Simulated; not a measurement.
# TlPd3: a trial structure relaxed, part 3 of 3

Where does TlPd3 go from the start given, Ni3Sn (D0_19) type (P6_3/mmc, No. 194)?

DFT PBE, scalar-relativistic, plane waves, PAW.

## 4. Relaxing cell and atoms

input.yaml reads:

```yaml
crystal:
  lattice:
    - [5.7991758277, 0.0, 0.0]
    - [-2.8995879138, 5.0222335878, 0.0]
    - [0.0, 0.0, 4.6914544375]
  atoms:
    - { symbol: Tl, position: [0.3333333333, 0.6666666667, 0.25] }
    - { symbol: Tl, position: [0.6666666667, 0.3333333333, 0.75] }
    - { symbol: Pd, position: [0.8365978437, 0.6731956874, 0.25] }
    - { symbol: Pd, position: [0.1634021563, 0.8365978437, 0.75] }
    - { symbol: Pd, position: [0.3268043126, 0.1634021563, 0.25] }
    - { symbol: Pd, position: [0.1634021563, 0.3268043126, 0.75] }
    - { symbol: Pd, position: [0.8365978437, 0.1634021563, 0.25] }
    - { symbol: Pd, position: [0.6731956874, 0.8365978437, 0.75] }
basis:
  ecutwfc: 420
kpoints:
  mp_grid: { grid: [6, 6, 8] }
hamiltonian:
  xc: pbe
scf:
  occupations: { method: gaussian, width: 0.1 }
output:
  forces: true
  stress: true
  eigenvalues: true
  write_density: true
  write_potential: true
  elf: true
  volumetric_format: npy
relax:
  adjacent_minimum: "off"
  f_tol: 0.01
  max_steps: 80
  cell: { stress_tol: 0.05 }
```

Run with:

```console
$ dft run input.yaml --threads 1 --pin off --max-ram 2560MiB --backend cpu --events-out ev --progress --plain --runs-dir out
```

Output:

```text
Warning: RAYON_NUM_THREADS=1 ignored (pool sized by the plan → 1); use --threads N
Engine: dft, aarch64-unknown-linux-gnu
Pseudopotentials: kind: paw
Pseudopotential: Tl, paw, valence charge 13, recommended cutoff 420 eV (normal), Tl.paw
Pseudopotential: Pd, paw, valence charge 18, recommended cutoff 420 eV (normal), Pd.paw
Functional definition: PBE
  parameter kappa = 0.804
  parameter beta = 0.06672455060314922
  exchange = pbe_x(kappa = kappa, mu = beta*pi^2/3)
  correlation = pbe_c(beta = beta)
Crystal: 8 atoms, lattice volume = 136.638 Å³
Basis set: ecut = 420 eV, 2691 PW (Γ), exchange–correlation on 80×80×64 points (8 copies of the dense FFT grid, shifted against one another)
Bands: 81, of which v1, the nominal top of the filled ones, is band 67 counted from 1 (66 counted from 0)
Symmetry: 24 space group operations
Space group: P63/mmc (ITA 194), of the structure as read, at distance tolerance 5.2e-5 Å
k-points: 35 of 288
Non-local potential: Tl, projectors of the file, l = 0: 2, l = 1: 2, l = 2: 2, l = 3: 1
Non-local potential: Pd, projectors of the file, l = 0: 2, l = 1: 2, l = 2: 2, l = 3: 1
PAW form: soft (Blöchl's): semilocal exchange-correlation on the pseudo side does not see the compensation charge
PAW one-centre angular grid: Tl, 590 points (default); XC on 64 Gauss nodes
PAW one-centre angular grid: Pd, 590 points (default); XC on 64 Gauss nodes
Initial density: superposition of atomic densities (neutral atoms: chi_scale 0, normalization atom), corrected by the library's trained network
Initial wavefunctions: pseudopotential atomic-orbital guess
Functional: x = pbe(κ = 0.804, μ = 0.2195149727645171), c = pbe(β = 0.06672455060314922)
SCF iter   1: F=—  HF=-64726.866932 eV  |F-HF|=—  |Δ(HF+E_count)|=         —  Δρ=5.37e-3  dr2=2.34e-2  ethr=1.77e-3  ⟨swp⟩=5.1  Hψ=10069  notcnv=0  defer=80
preconditioner: auto → Kerker (q_TF=auto, 2.719 Å⁻¹)  [metal: Δε(μ)=0.038 eV  Ē_g=10.053 eV  σ=0.100 eV  W_gap=0.21  n_scr=46 (ndim 8)  ℏωp=29.5 eV  f_vac=0.000  D(μ)=4.60/eV (n_scr^D=26)]
SCF iter   2: F=—  HF=-64726.865188 eV  |F-HF|=—  |Δ(HF+E_count)|=   1.74e-3  Δρ=2.51e-3  dr2=5.59e-3  ethr=1.75e-5  ⟨swp⟩=1.1  Hψ=3298  notcnv=0  defer=83
SCF iter   3: F=—  HF=-64726.864868 eV  |F-HF|=—  |Δ(HF+E_count)|=   3.19e-4  Δρ=4.69e-4  dr2=3.62e-4  ethr=4.17e-6  ⟨swp⟩=2.4  Hψ=3809  notcnv=0  defer=83
SCF iter   4: F=—  HF=-64726.864824 eV  |F-HF|=—  |Δ(HF+E_count)|=   4.40e-5  Δρ=1.36e-4  dr2=2.87e-5  ethr=2.70e-7  ⟨swp⟩=2.1  Hψ=3376  notcnv=0  defer=83
SCF iter   5: F=—  HF=-64726.864798 eV  |F-HF|=—  |Δ(HF+E_count)|=   2.62e-5  Δρ=3.49e-5  dr2=1.29e-6  ethr=2.14e-8  ⟨swp⟩=2.1  Hψ=3951  notcnv=0  defer=83
SCF iter   6: F=-64726.864798 eV  HF=-64726.864798 eV  |F-HF|=6.79e-9  |Δ(HF+E_count)|=   9.67e-8  Δρ=5.20e-6  dr2=3.27e-8  ethr=7.46e-11  ⟨swp⟩=10.9  Hψ=20387  notcnv=0
SCF 1 converged in 6 iterations: F = -64726.864798 eV  dr2 = 3.27e-8
relax step   1: F+E_penalty+E_count = -64726.86479834 eV  Δ(F+E_penalty+E_count) = +0.000e0 eV  max|allowed force component| = 2.188e-2 eV/Å  Δτ_max = 0.0000 Å  P = +0.010 GPa  Ω = 136.638 Å³  (6 SCF iters, dr2 threshold 1.00e-7 eV, accepted)
Crystal: 8 atoms, lattice volume = 136.654 Å³
Initial density: handed on by an earlier stage of this run
Initial wavefunctions: those handed on with the density
iter 1 solved again at ethr=3.82e-7 eV; its pass at ethr=3.10e-3 eV (dr2=5.12e-4 eV) is discarded
SCF iter   1: F=—  HF=-64726.868015 eV  |F-HF|=—  |Δ(HF+E_count)|=         —  Δρ=9.89e-4  dr2=5.29e-4  ethr=3.82e-7  ⟨swp⟩=2.1  Hψ=13680  notcnv=0
preconditioner: auto → Kerker (q_TF=auto, 2.719 Å⁻¹)  [metal: Δε(μ)=0.039 eV  Ē_g=10.065 eV  σ=0.100 eV  W_gap=0.22  n_scr=46 (ndim 8)  ℏωp=29.5 eV  f_vac=0.000  D(μ)=4.82/eV (n_scr^D=32)]
SCF iter   2: F=—  HF=-64726.867932 eV  |F-HF|=—  |Δ(HF+E_count)|=   8.26e-5  Δρ=5.32e-4  dr2=1.67e-4  ethr=3.82e-7  ⟨swp⟩=1.0  Hψ=2835  notcnv=0
SCF iter   3: F=—  HF=-64726.867902 eV  |F-HF|=—  |Δ(HF+E_count)|=   3.08e-5  Δρ=6.71e-5  dr2=3.41e-6  ethr=1.24e-7  ⟨swp⟩=2.5  Hψ=4581  notcnv=0
iter 4 did not close the SCF: its close was put off for the readings that it lacked (scf_convergence_deferred on its scf_iter line)
SCF iter   4: F=-64726.867902 eV  HF=-64726.867902 eV  |F-HF|=8.15e-8  |Δ(HF+E_count)|=   2.27e-7  Δρ=1.35e-5  dr2=2.59e-7  ethr=2.55e-9  ⟨swp⟩=2.6  Hψ=4465  notcnv=0
iter 5 did not close the SCF: its close was put off for the readings that it lacked (scf_convergence_deferred on its scf_iter line)
SCF iter   5: F=-64726.867902 eV  HF=-64726.867902 eV  |F-HF|=1.49e-8  |Δ(HF+E_count)|=   3.43e-8  Δρ=4.29e-6  dr2=3.16e-8  ethr=1.94e-10  ⟨swp⟩=2.8  Hψ=4868  notcnv=0
SCF iter   6: F=-64726.867902 eV  HF=-64726.867902 eV  |F-HF|=7.57e-10  |Δ(HF+E_count)|=   5.92e-9  Δρ=1.35e-6  dr2=1.89e-9  ethr=2.36e-11  ⟨swp⟩=5.3  Hψ=15530  notcnv=0
SCF 2 converged in 6 iterations: F = -64726.867902 eV  dr2 = 1.89e-9
relax step   2: F+E_penalty+E_count = -64726.86790185 eV  Δ(F+E_penalty+E_count) = -3.104e-3 eV  max|allowed force component| = 1.900e-2 eV/Å  Δτ_max = 0.0026 Å  P = +0.029 GPa  Ω = 136.654 Å³  energy of the carried Pulay correction = -6.545e-6 eV  (6 SCF iters, dr2 threshold 8.00e-7 eV, accepted)
Crystal: 8 atoms, lattice volume = 136.754 Å³
iter 1 solved again at ethr=1.30e-7 eV; its pass at ethr=3.10e-3 eV (dr2=1.74e-4 eV) is discarded
SCF iter   1: F=—  HF=-64726.867973 eV  |F-HF|=—  |Δ(HF+E_count)|=         —  Δρ=3.43e-4  dr2=1.71e-4  ethr=1.30e-7  ⟨swp⟩=2.1  Hψ=9584  notcnv=0
preconditioner: auto → Kerker (q_TF=auto, 2.719 Å⁻¹)  [metal: Δε(μ)=0.042 eV  Ē_g=10.058 eV  σ=0.100 eV  W_gap=0.23  n_scr=46 (ndim 8)  ℏωp=29.4 eV  f_vac=0.000  D(μ)=4.89/eV (n_scr^D=32)]
SCF iter   2: F=—  HF=-64726.867954 eV  |F-HF|=—  |Δ(HF+E_count)|=   1.92e-5  Δρ=2.00e-4  dr2=5.86e-5  ethr=1.28e-7  ⟨swp⟩=1.0  Hψ=2835  notcnv=0
SCF iter   3: F=—  HF=-64726.867940 eV  |F-HF|=—  |Δ(HF+E_count)|=   1.38e-5  Δρ=2.28e-5  dr2=4.16e-7  ethr=4.37e-8  ⟨swp⟩=2.0  Hψ=3918  notcnv=0
SCF iter   4: F=—  HF=-64726.867939 eV  |F-HF|=—  |Δ(HF+E_count)|=   7.65e-7  Δρ=6.21e-6  dr2=6.04e-8  ethr=3.11e-10  ⟨swp⟩=2.0  Hψ=4341  notcnv=0
iter 5 did not close the SCF: its close was put off for the readings that it lacked (scf_convergence_deferred on its scf_iter line)
SCF iter   5: F=-64726.867939 eV  HF=-64726.867939 eV  |F-HF|=2.54e-9  |Δ(HF+E_count)|=   5.71e-9  Δρ=2.06e-6  dr2=6.45e-9  ethr=4.50e-11  ⟨swp⟩=2.1  Hψ=3800  notcnv=0
SCF iter   6: F=-64726.867939 eV  HF=-64726.867939 eV  |F-HF|=5.09e-10  |Δ(HF+E_count)|=  3.49e-10  Δρ=7.38e-7  dr2=7.32e-10  ethr=4.81e-12  ⟨swp⟩=4.9  Hψ=13986  notcnv=0
SCF 3 converged in 6 iterations: F = -64726.867939 eV  dr2 = 7.32e-10
relax step   3: F+E_penalty+E_count = -64726.86793943 eV  Δ(F+E_penalty+E_count) = -3.758e-5 eV  max|allowed force component| = 8.435e-3 eV/Å  Δτ_max = 0.0025 Å  P = -0.050 GPa  Ω = 136.754 Å³  energy of the carried Pulay correction = -4.799e-5 eV  (6 SCF iters, dr2 threshold 2.26e-8 eV, accepted)
[... 11 lines left out ...]
relax step   4: F+E_penalty+E_count = -64726.86800217 eV  Δ(F+E_penalty+E_count) = -6.274e-5 eV  max|allowed force component| = 5.770e-4 eV/Å  Δτ_max = 0.0008 Å  P = +0.013 GPa  Ω = 136.679 Å³  energy of the carried Pulay correction = -1.711e-5 eV  (6 SCF iters, dr2 threshold 7.85e-9 eV, accepted)
Initial wavefunctions: pseudopotential atomic-orbital guess (no wavefunctions were taken with the density)
iter 1 solved again at ethr=1.48e-8 eV; its pass at ethr=3.10e-3 eV (dr2=1.98e-5 eV) is discarded
SCF iter   1: F=—  HF=-64726.867994 eV  |F-HF|=—  |Δ(HF+E_count)|=         —  Δρ=7.60e-5  dr2=2.22e-7  ethr=1.48e-8  ⟨swp⟩=3.2  Hψ=17568  notcnv=0
preconditioner: auto → Kerker (q_TF=auto, 2.719 Å⁻¹)  [metal: Δε(μ)=0.040 eV  Ē_g=10.063 eV  σ=0.100 eV  W_gap=0.22  n_scr=46 (ndim 8)  ℏωp=29.5 eV  f_vac=0.000  D(μ)=4.90/eV (n_scr^D=44)]
SCF iter   2: F=—  HF=-64726.868021 eV  |F-HF|=—  |Δ(HF+E_count)|=   2.68e-5  Δρ=3.85e-5  dr2=5.34e-8  ethr=1.66e-10  ⟨swp⟩=2.3  Hψ=4782  notcnv=0
SCF iter   3: F=—  HF=-64726.868028 eV  |F-HF|=—  |Δ(HF+E_count)|=   6.99e-6  Δρ=1.28e-6  dr2=1.85e-10  ethr=3.99e-11  ⟨swp⟩=2.4  Hψ=4019  notcnv=0
iter 4 did not close the SCF: its close was put off for the readings that it lacked (scf_convergence_deferred on its scf_iter line)
SCF iter   4: F=-64726.868028 eV  HF=-64726.868028 eV  |F-HF|=7.28e-12  |Δ(HF+E_count)|=   5.86e-9  Δρ=1.42e-7  dr2=1.86e-11  ethr=1.00e-12  ⟨swp⟩=1.0  Hψ=2835  notcnv=0
iter 5 did not close the SCF: its close was put off for the readings that it lacked (scf_convergence_deferred on its scf_iter line)
SCF iter   5: F=-64726.868028 eV  HF=-64726.868028 eV  |F-HF|=0.00e0  |Δ(HF+E_count)|=    0.00e0  Δρ=4.45e-8  dr2=1.89e-12  ethr=1.00e-12  ⟨swp⟩=1.0  Hψ=2835  notcnv=0
iter 6 did not close the SCF: its close was put off for the readings that it lacked (scf_convergence_deferred on its scf_iter line)
SCF iter   6: F=-64726.868028 eV  HF=-64726.868028 eV  |F-HF|=1.46e-11  |Δ(HF+E_count)|=  1.46e-11  Δρ=1.19e-8  dr2=3.14e-13  ethr=1.00e-12  ⟨swp⟩=1.0  Hψ=2835  notcnv=0
iter 7 did not close the SCF: its close was put off for the readings that it lacked (scf_convergence_deferred on its scf_iter line)
SCF iter   7: F=-64726.868028 eV  HF=-64726.868028 eV  |F-HF|=2.18e-11  |Δ(HF+E_count)|=  7.28e-12  Δρ=3.30e-9  dr2=1.87e-14  ethr=1.00e-12  ⟨swp⟩=1.0  Hψ=2835  notcnv=0
SCF iter   8: F=-64726.868028 eV  HF=-64726.868028 eV  |F-HF|=7.28e-12  |Δ(HF+E_count)|=    0.00e0  Δρ=6.68e-10  dr2=7.44e-16  ethr=1.00e-12  ⟨swp⟩=2.1  Hψ=7526  notcnv=0
SCF 5 converged in 8 iterations: F = -64726.868028 eV  dr2 = 7.44e-16
relax step   5: F+E_penalty+E_count = -64726.86802787 eV  Δ(F+E_penalty+E_count) = -2.570e-5 eV  max|allowed force component| = 5.874e-4 eV/Å  Δτ_max = 0.0000 Å  P = +0.013 GPa  Ω = 136.679 Å³  stress off target by 1.59e-2 GPa  SCF on the basis re-selected at this cell (its energy is not comparable with the rows above)  (8 SCF iters)
basis re-selected at this cell: Δ(F+E_penalty+E_count) = -2.570e-5 eV, ΔP = -0.001 GPa vs the last step (what re-selecting the basis moved, of the pressure what is left beyond the Pulay correction that the steps carried, after the strain that the cell walked since its last selection, with what the two solves' SCF thresholds leave and, on support functions, any second-order correction that the steps lacked; it is no measure of the basis error at this ecutwfc). This SCF's stress stands 1.59e-2 GPa from its target on what of the cell is left free (relax.cell.stress_tol is 5.00e-2 GPa) and its largest allowed force component is 5.87e-4 eV/Å (relax.f_tol is 1.00e-2 eV/Å): within both
SCF converged after 8 iterations
Free energy (F): -64726.868028 eV
Harris-Foulkes:  -64726.868028 eV  (|F-HF|=7.28e-12)
Internal energy: -64726.843536 eV  (E = F + TS)
E sigma→0 (E₀):  -64726.855782 eV
Entropy (-TS):   -0.024492 eV (-3.061 meV/atom)
Fermi energy:    17.091110 eV
--- Per-component energies (eV) ---
  E_band       = -880.261915
  E_kinetic    = 3764.147390
  E_local      = -13272.005571  (includes V_loc(G=0)·N_el)
  E_nonlocal   = 1942.918644
  E_hartree    = 5390.312255
  E_xc         = -1469.962744
  E_vxc        = -1550.432432  (∫ρ·V_xc dr)
  E_paw        = -42845.161944  (= ΣΔE_a)
  E_vpaw       = -2545.515648  (= ΣTr[D̂ρ^β])
  E_aug_tail   = 0.001191  (compensation charges beyond the density's cutoff)
  E_ewald      = -18237.092756
  E_smearing   = -0.024492  (= −TS)
  E_closure    = -0.000000  (closes the sum)
  Σ components = -64726.868028   (vs F -64726.868028, Δ=0.00e0)
--- Forces (eV/Å), atoms counted from 1 ---
  atom   1  Tl     0.00000000    -0.00000000     0.00000000
  atom   2  Tl    -0.00000000     0.00000000     0.00000000
  atom   3  Pd    -0.00000000    -0.00058743     0.00000000
  atom   4  Pd     0.00050873    -0.00029371     0.00000000
  atom   5  Pd     0.00050873     0.00029371     0.00000000
  atom   6  Pd     0.00000000     0.00058743     0.00000000
  atom   7  Pd    -0.00050873     0.00029371     0.00000000
  atom   8  Pd    -0.00050873    -0.00029371     0.00000000
  max |Σ_I F_I| component: 1.27e-17 eV/Å
--- Stress (GPa, compression-positive) ---
        0.011240       0.000000       0.000000
        0.000000       0.011240       0.000000
        0.000000       0.000000       0.015903
  P = ⅓ Tr σ = 0.0128 GPa (0.128 kbar)
--- Band table (eV; the first three rows and the last of 35) ---
  k-point 0: bands = ["-66.5972", "-66.5784", "-66.5784", "-66.5748", "-66.5673", "-66.5673", "-32.4590", "-32.4095", "-32.3948", "-32.3948", "-32.3852", "-32.3852", "-32.3683", "-32.3674", "-32.3674", "-32.3354", "-32.3025", "-32.3025", "-32.2708", "-32.2692", "-32.2339", "-32.2339", "-32.2325", "-32.2325", "5.8113", "5.8495", "5.8495", "5.8516", "5.8516", "5.8990", "5.8996", "5.8996", "6.0282", "6.0282", "8.0911", "10.2164", "12.8629", "13.1910", "13.5011", "13.5070", "13.5070", "13.6460", "13.6460", "14.1268", "14.1268", "14.4543", "14.4896", "14.4896", "14.6153", "14.7737", "14.7839", "14.7839", "15.0205", "15.0205", "15.8681", "15.8681", "16.0280", "16.0280", "16.1727", "16.1727", "16.2093", "16.2093", "16.7600", "16.8754", "17.0368", "17.0692", "17.5413", "17.6273", "18.1797", "18.1797", "19.5518", "19.5518", "21.1305", "23.2690", "23.6371", "24.0847", "24.0847", "24.9202", "25.3720", "25.3720", "27.3808"]
  k-point 1: bands = ["-66.5963", "-66.5780", "-66.5780", "-66.5756", "-66.5678", "-66.5678", "-32.4544", "-32.4109", "-32.4109", "-32.4094", "-32.3754", "-32.3754", "-32.3674", "-32.3646", "-32.3646", "-32.3329", "-32.2984", "-32.2984", "-32.2765", "-32.2717", "-32.2341", "-32.2341", "-32.2327", "-32.2327", "5.8206", "5.8257", "5.8257", "5.8496", "5.8496", "5.9033", "5.9255", "5.9255", "6.0236", "6.0236", "8.2015", "10.1703", "13.0333", "13.0551", "13.4404", "13.5480", "13.5480", "13.6754", "13.6754", "14.1463", "14.1463", "14.1528", "14.1528", "14.2202", "14.5299", "15.0531", "15.0531", "15.2489", "15.2489", "15.3198", "15.8622", "15.8622", "15.9125", "15.9125", "16.1226", "16.1573", "16.1573", "16.2871", "16.2871", "16.8397", "16.9469", "17.0628", "17.5689", "17.7321", "18.0410", "18.0410", "19.4643", "19.4643", "21.7755", "21.7776", "23.8551", "23.8551", "24.5406", "24.7073", "24.7073", "25.3662", "27.4028"]
  k-point 2: bands = ["-66.5939", "-66.5781", "-66.5768", "-66.5768", "-66.5690", "-66.5690", "-32.4423", "-32.4239", "-32.4239", "-32.4097", "-32.3927", "-32.3927", "-32.3638", "-32.3391", "-32.3391", "-32.3258", "-32.2925", "-32.2925", "-32.2924", "-32.2789", "-32.2345", "-32.2345", "-32.2335", "-32.2335", "5.7995", "5.7995", "5.8411", "5.8411", "5.8451", "5.9113", "5.9593", "5.9593", "6.0134", "6.0134", "8.5171", "10.0454", "12.7373", "13.2029", "13.5055", "13.6184", "13.6184", "13.7574", "13.7574", "13.8620", "13.8620", "14.0190", "14.1866", "14.1866", "14.7516", "15.1654", "15.1930", "15.1930", "15.7017", "15.7017", "15.7666", "15.8185", "15.8185", "15.8904", "15.8904", "16.0898", "16.0898", "16.5167", "16.5167", "16.5244", "16.9281", "17.0446", "17.6384", "17.6384", "17.7047", "17.7926", "19.1717", "19.1717", "20.5162", "22.2605", "23.3834", "23.3834", "23.8051", "23.8051", "24.7656", "27.3825", "27.8979"]
  k-point 34: bands = ["-66.5811", "-66.5811", "-66.5777", "-66.5777", "-66.5729", "-66.5729", "-32.4184", "-32.4184", "-32.4091", "-32.4091", "-32.3877", "-32.3877", "-32.3313", "-32.3313", "-32.3013", "-32.3013", "-32.2989", "-32.2989", "-32.2983", "-32.2983", "-32.2834", "-32.2834", "-32.2457", "-32.2457", "5.8845", "5.8845", "5.9086", "5.9086", "5.9516", "5.9516", "5.9536", "5.9536", "5.9863", "5.9863", "10.1861", "10.1861", "12.6271", "12.6271", "13.5018", "13.5018", "13.6029", "13.6029", "13.9880", "13.9880", "14.0230", "14.0230", "14.1434", "14.1434", "14.2660", "14.2660", "14.6519", "14.6519", "15.1187", "15.1187", "15.2438", "15.2438", "15.7727", "15.7727", "15.8171", "15.8171", "16.2086", "16.2086", "16.2338", "16.2338", "16.7514", "16.7514", "16.7783", "16.7783", "17.1211", "17.1211", "21.3990", "21.3990", "22.3821", "22.3821", "23.2511", "23.2511", "27.8099", "27.8099", "27.8548", "27.8548", "28.0334"]
--- Relaxed structure (4 steps of the walk, 4 accepted, 1 SCFs on fresh bases) ---
  F+E_penalty+E_count = -64726.86802787 eV   max|allowed force component| = 5.874e-4 eV/Å   (the final SCF, on the basis selected at the relaxed cell)
  cell:  # Å, volume = 136.6792 Å³
    - [5.819969510797418, -2.8970970724079634e-11, 0.0]
    - [-2.9099847553736193, 5.0402414456159415, 0.0]
    - [0.0, 0.0, 4.659404510286218]
  atoms:
    - { symbol: Tl, position: [0.3333333333333333, 0.6666666666666667, 0.24999999999999997] }
    - { symbol: Tl, position: [0.6666666666666666, 0.3333333333333333, 0.75] }
    - { symbol: Pd, position: [0.8365165489232331, 0.6730330978464663, 0.24999999999999997] }
    - { symbol: Pd, position: [0.16348345107676693, 0.8365165489232331, 0.75] }
    - { symbol: Pd, position: [0.32696690215353374, 0.16348345107676687, 0.24999999999999997] }
    - { symbol: Pd, position: [0.16348345107676687, 0.32696690215353374, 0.75] }
    - { symbol: Pd, position: [0.836516548923233, 0.16348345107676687, 0.24999999999999997] }
    - { symbol: Pd, position: [0.6730330978464663, 0.836516548923233, 0.75] }
```

Wall time 2.5 min (1 thread of Arm Neoverse V1, shared host); peak memory 0.58 GiB.

Step by step:

| step | E - E(step 1) (eV/cell) | largest force component (eV/Å) | pressure (GPa) | volume (Å³) |
| --- | --- | --- | --- | --- |
| 1 | 0.0000 | 0.0219 | 0.01 | 136.64 |
| 2 | -0.0031 | 0.0190 | 0.03 | 136.65 |
| 3 | -0.0031 | 0.0084 | -0.05 | 136.75 |
| 4 | -0.0032 | 0.0006 | 0.01 | 136.68 |
| 5 | -0.0032 | 0.0006 | 0.01 | 136.68 |

Step 1 is the start. Step 5 repeats the geometry before it on a plane-wave basis chosen anew for that cell, so its energy need not be comparable with the rows above.

|  | before | after | change |
| --- | --- | --- | --- |
| a (Å) | 5.799 | 5.820 | +0.4 % |
| b (Å) | 5.799 | 5.820 | +0.4 % |
| c (Å) | 4.691 | 4.659 | -0.7 % |
| volume (Å³/atom) | 17.08 | 17.08 | 0.0 % |
| shortest distance (Å) | 2.843 | 2.854 | +0.4 % |
| space group (0.01 Å) | P6_3/mmc | P6_3/mmc | same |

The run keeps the 24 symmetry operations of the start, so it could not have lowered the symmetry.

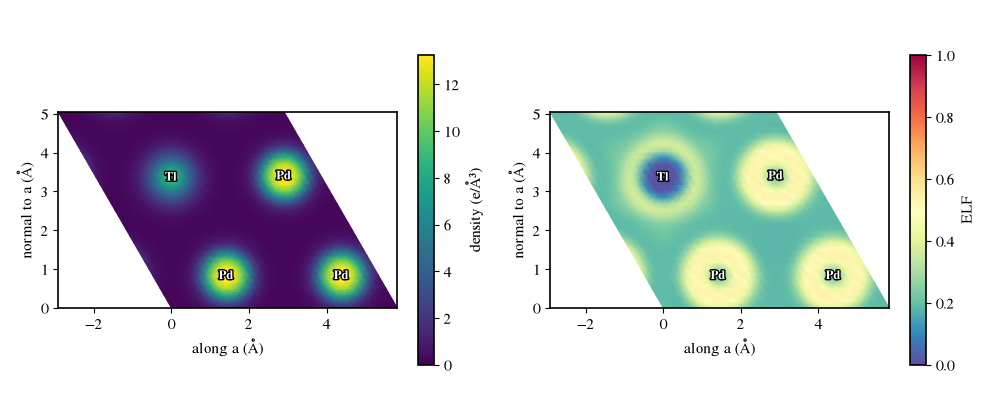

Density (left) and ELF (right) in a lattice plane of the grid's cell (edges 5.82 and 5.82 Å, at 0.250 of the third edge), which holds Tl and Pd. Only atoms in the plane are labelled. Both are smooth fields of the valence electrons: close to the nuclei they are not physical.

## 5. Results

The summary covers parts 1 to 3. Changes of volume or cell count from the first structure of part 1.

Formation energies count from the elements, computed with the same settings in runs not shown here.

```
                          quantity                                                                       value
                              cell  a = 5.820 Å, b = 5.820 Å, c = 4.659 Å, α = 90.00°, β = 90.00°, γ = 120.00°
                       space group                                                          P6_3/mmc (No. 194)
                            volume                                                               17.08 Å³/atom
                   gap on the mesh                                                                none (metal)
formation energy from the elements                                                              -0.181 eV/atom
```

In words: The space group stayed P6_3/mmc, and from the first guess the volume went from 16.75 to 17.08 Å³/atom. With -0.18 eV/atom it lies under the elements, which doesn't yet make it stable against other compounds of them. The runs treat Tl without spin-orbit coupling.
